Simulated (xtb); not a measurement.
## Energy and gradient calculation of SiPH3F2

The run: energy and gradient calculation of SiPH3F2. Method and program: GFN2-xTB (xtb 6.7.1).

The geometry comes from this level: GFN2-xTB.

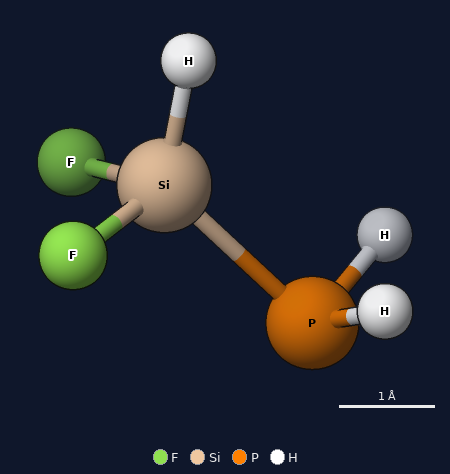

**Figure 1.** The input geometry (ball-and-stick view, seen at an oblique angle). Bond lengths as drawn: F–Si 1.60 Å, H–P 1.39 Å, H–Si 1.45 Å and P–Si 2.22 Å.

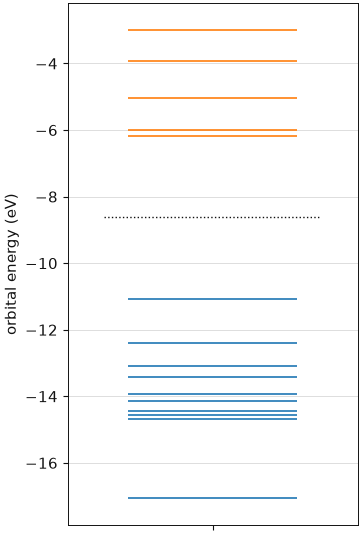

**Figure 2.** Orbital energies near the frontier; the dotted line parts filled from empty levels, and levels within 0.02 eV of each other stand side by side. Highest filled −11.08 eV, lowest empty −6.17 eV, 4.91 eV apart.

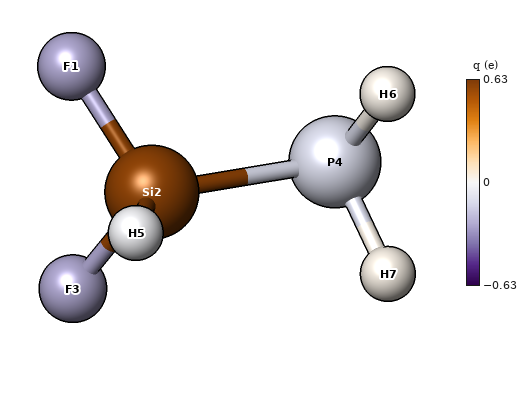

**Figure 3.** Mulliken charges, as the colour of each atom (ball-and-stick view, seen at a tilt; atoms are numbered from 1 in the order of the input). By element: F −0.26, Si +0.60, P −0.11 and H −0.02 to +0.03 e.

The input that produced these results follows, with the program's output.

## The input (in.coord)
```
$coord angs
     0.0329400    -1.1312800     1.7029500  F
     0.4689400    -0.5094600     0.2952200  Si
     0.7018200    -1.8207300    -0.5904100  F
    -1.2787000     0.5718100    -0.5459300  P
     1.7827200     0.0605900     0.5055900  H
    -1.1213300     1.7007600     0.2454900  H
    -0.5863800     1.1283100    -1.6129000  H
$end
```

## File xtb.inp
```
$chrg 0
$spin 0
$end
```

Command:
```bash
xtb in.coord --json -I xtb.inp --grad -P 1 | tee out.txt
```

## What the program printed
```
* xtb version 6.7.1
   ID    Z sym.   atoms
    1    9 F      1, 3
    2   14 Si     2
    3   15 P      4
    4    1 H      5-7

           -------------------------------------------------
          |                Calculation Setup                |
           -------------------------------------------------

          program call               : xtb in.coord --json -I xtb.inp --grad -P 1
          coordinate file            : in.coord
          omp threads                :                     1

           -------------------------------------------------
          |                 G F N 2 - x T B                 |
           -------------------------------------------------

      * Hamiltonian:
        H0-scaling (s, p, d)           1.850000    2.230000    2.230000
        zeta-weighting                 0.500000
      * Dispersion:
        s8                             2.700000
        a1                             0.520000
        a2                             5.000000
        s9                             5.000000
      * Repulsion:
        kExp                           1.500000    1.000000
        rExp                           1.000000
      * Coulomb:
        alpha                          2.000000
        third order                    shell-resolved
        anisotropic                    true
        a3                             3.000000
        a5                             4.000000
        cn-shift                       1.200000
        cn-exp                         4.000000
        max-rad                        5.000000

          ...................................................
          :                      SETUP                      :
          :.................................................:
          :  # basis functions                  31          :
          :  # atomic orbitals                  29          :
          :  # shells                           13          :
          :  # electrons                        26          :
          :  max. iterations                   250          :
          :  Hamiltonian                  GFN2-xTB          :
          :  restarted?                      false          :
          :  GBSA solvation                  false          :
          :  PC potential                    false          :
          :  electronic temp.          300.0000000     K    :
          :  accuracy                    1.0000000          :
          :  -> integral cutoff          0.2500000E+02      :
          :  -> integral neglect         0.1000000E-07      :
          :  -> SCF convergence          0.1000000E-05 Eh   :
          :  -> wf. convergence          0.1000000E-03 e    :
          :  Broyden damping             0.4000000          :
          :  net charge                          0          :
          :  unpaired electrons                  0          :
          ...................................................

 iter      E             dE          RMSdq      gap      omega  full diag
   1    -15.3506957 -0.153507E+02  0.754E+00    4.87       0.0  T
   2    -15.4163017 -0.656060E-01  0.393E+00    4.80       1.0  T
   3    -15.4199836 -0.368195E-02  0.259E+00    4.99       1.0  T
   4    -15.4245764 -0.459279E-02  0.126E+00    4.85       1.0  T
   5    -15.4242282  0.348243E-03  0.734E-01    4.96       1.0  T
   6    -15.4255472 -0.131899E-02  0.235E-01    4.91       1.0  T
   7    -15.4255420  0.516025E-05  0.801E-02    4.91       1.0  T
   8    -15.4255558 -0.137790E-04  0.103E-02    4.90       3.7  T
   9    -15.4255558 -0.188484E-07  0.456E-03    4.90       8.3  T
  10    -15.4255558 -0.801484E-08  0.184E-03    4.90      20.5  T
  11    -15.4255558 -0.132673E-08  0.246E-04    4.90     153.4  T
  12    -15.4255558 -0.858869E-11  0.132E-04    4.90     285.8  T

   *** convergence criteria satisfied after 12 iterations ***

         #    Occupation            Energy/Eh            Energy/eV
      -------------------------------------------------------------
         1        2.0000           -0.8936775             -24.3182
       ...           ...                  ...                  ...
         7        2.0000           -0.5302104             -14.4278
         8        2.0000           -0.5191229             -14.1261
         9        2.0000           -0.5117816             -13.9263
        10        2.0000           -0.4936032             -13.4316
        11        2.0000           -0.4807952             -13.0831
        12        2.0000           -0.4551939             -12.3865
        13        2.0000           -0.4071116             -11.0781 (HOMO)
        14                         -0.2269046              -6.1744 (LUMO)
        15                         -0.2198957              -5.9837
        16                         -0.1849003              -5.0314
        17                         -0.1438270              -3.9137
        18                         -0.1099027              -2.9906
       ...                                ...                  ...
        29                          1.0315081              28.0688
      -------------------------------------------------------------
                  HL-Gap            0.1802070 Eh            4.9037 eV
             Fermi-level           -0.3170081 Eh           -8.6262 eV

 SCC (total)                   0 d,  0 h,  0 min,  0.007 sec
 SCC setup                      ...        0 min,  0.000 sec (  1.449%)
 Dispersion                     ...        0 min,  0.000 sec (  0.404%)
 classical contributions        ...        0 min,  0.000 sec (  0.234%)
 integral evaluation            ...        0 min,  0.001 sec ( 16.450%)
 iterations                     ...        0 min,  0.004 sec ( 55.126%)
 molecular gradient             ...        0 min,  0.002 sec ( 25.154%)
 printout                       ...        0 min,  0.000 sec (  1.011%)

         :::::::::::::::::::::::::::::::::::::::::::::::::::::
         ::                     SUMMARY                     ::
         :::::::::::::::::::::::::::::::::::::::::::::::::::::
         :: total energy             -15.362179153771 Eh    ::
         :: gradient norm              0.000444930856 Eh/a0 ::
         :: HOMO-LUMO gap              4.903681916756 eV    ::
         ::.................................................::
         :: SCC energy               -15.425554634326 Eh    ::
         :: -> isotropic ES            0.038995214422 Eh    ::
         :: -> anisotropic ES         -0.000634757713 Eh    ::
         :: -> anisotropic XC         -0.000714471210 Eh    ::
         :: -> dispersion             -0.003849036712 Eh    ::
         :: repulsion energy           0.063375480556 Eh    ::
         :: add. restraining           0.000000000000 Eh    ::
         :: total charge              -0.000000000000 e     ::
         :::::::::::::::::::::::::::::::::::::::::::::::::::::

           -------------------------------------------------
          |                Property Printout                |
           -------------------------------------------------

    * Orbital Energies and Occupations

         #    Occupation            Energy/Eh            Energy/eV
      -------------------------------------------------------------
         1        2.0000           -0.8936775             -24.3182
         2        2.0000           -0.8142134             -22.1559
         3        2.0000           -0.6925343             -18.8448
         4        2.0000           -0.6271371             -17.0653
         5        2.0000           -0.5399789             -14.6936
         6        2.0000           -0.5348812             -14.5549
         7        2.0000           -0.5302104             -14.4278
         8        2.0000           -0.5191229             -14.1261
         9        2.0000           -0.5117816             -13.9263
        10        2.0000           -0.4936032             -13.4316
        11        2.0000           -0.4807952             -13.0831
        12        2.0000           -0.4551939             -12.3865
        13        2.0000           -0.4071116             -11.0781 (HOMO)
        14                         -0.2269046              -6.1744 (LUMO)
        15                         -0.2198957              -5.9837
        16                         -0.1849003              -5.0314
        17                         -0.1438270              -3.9137
        18                         -0.1099027              -2.9906
        19                         -0.0449750              -1.2238
        20                         -0.0431768              -1.1749
        21                          0.0149946               0.4080
        22                          0.0772955               2.1033
        23                          0.1062005               2.8899
        24                          0.2677161               7.2849
       ...                                ...                  ...
        29                          1.0315081              28.0688
      -------------------------------------------------------------
                  HL-Gap            0.1802070 Eh            4.9037 eV
             Fermi-level           -0.3170081 Eh           -8.6262 eV

     #   Z          covCN         q      C6AA      α(0)
     1   9 F        0.705    -0.260    11.887     4.071
     2  14 Si       3.262     0.595   123.944    22.906
     3   9 F        0.705    -0.261    11.892     4.072
     4  15 P        2.885    -0.111   165.355    23.107
     5   1 H        0.922    -0.023     3.483     2.918
     6   1 H        0.977     0.029     2.587     2.514
     7   1 H        0.977     0.030     2.584     2.512

 Mol. C6AA /au·bohr⁶  :       1250.608966
 Mol. C8AA /au·bohr⁸  :      54302.029014
 Mol. α(0) /au        :         62.099744

Wiberg/Mayer (AO) data.
largest (>0.10) Wiberg bond orders for each atom

 ---------------------------------------------------------------------------
     #   Z sym  total        # sym  WBO       # sym  WBO       # sym  WBO
 ---------------------------------------------------------------------------
     1   9 F    1.207 --     2 Si   1.106
     2  14 Si   4.111 --     1 F    1.106     3 F    1.105     4 P    1.001
                             5 H    0.859
     3   9 F    1.206 --     2 Si   1.105
     4  15 P    3.080 --     2 Si   1.001     6 H    0.973     7 H    0.973
     5   1 H    0.999 --     2 Si   0.859
     6   1 H    0.999 --     4 P    0.973
     7   1 H    0.999 --     4 P    0.973
 ---------------------------------------------------------------------------

Topologies differ in total number of bonds
Writing topology from bond orders to xtbtopo.mol

molecular dipole:
                 x           y           z       tot (Debye)
 q only:        0.262       0.915      -0.198
   full:        0.403       1.177      -0.237       3.220
molecular quadrupole (traceless):
                xx          xy          yy          xz          yz          zz
 q only:        2.324       1.090      -1.705       0.525       0.663      -0.620
  q+dip:        2.243       1.835      -1.338       0.356       0.690      -0.905
   full:        0.758       0.964      -0.735      -0.098       0.558      -0.023

           -------------------------------------------------
          | TOTAL ENERGY              -15.362179153771 Eh   |
          | GRADIENT NORM               0.000444930856 Eh/α |
          | HOMO-LUMO GAP               4.903681916756 eV   |
           -------------------------------------------------

------------------------------------------------------------------------
------------------------------------------------------------------------
 total:
 *  cpu-time:     0 d,  0 h,  0 min,  0.017 sec
 * ratio c/w:     0.991 speedup
 SCF:
 *  cpu-time:     0 d,  0 h,  0 min,  0.007 sec
 * ratio c/w:     1.000 speedup
```

## Standard error
```
normal termination of xtb
```

## Summary

| quantity | value |
| --- | --- |
| outcome | converged |
| electrons treated | 26 |
| total energy | −15.362179 hartree |
| dispersion energy | −0.003849 hartree |
| basis functions | 31 |
| largest force | 0.012 eV/Å |
| HOMO | −11.08 eV |
| LUMO | −6.17 eV |
| dipole moment | 3.22 D |
| hardware | 1 thread of Intel Xeon @ 2.50GHz (Skylake/Cascade Lake), 16 GiB of memory available, shared host |
| peak memory | 0.07 GiB |
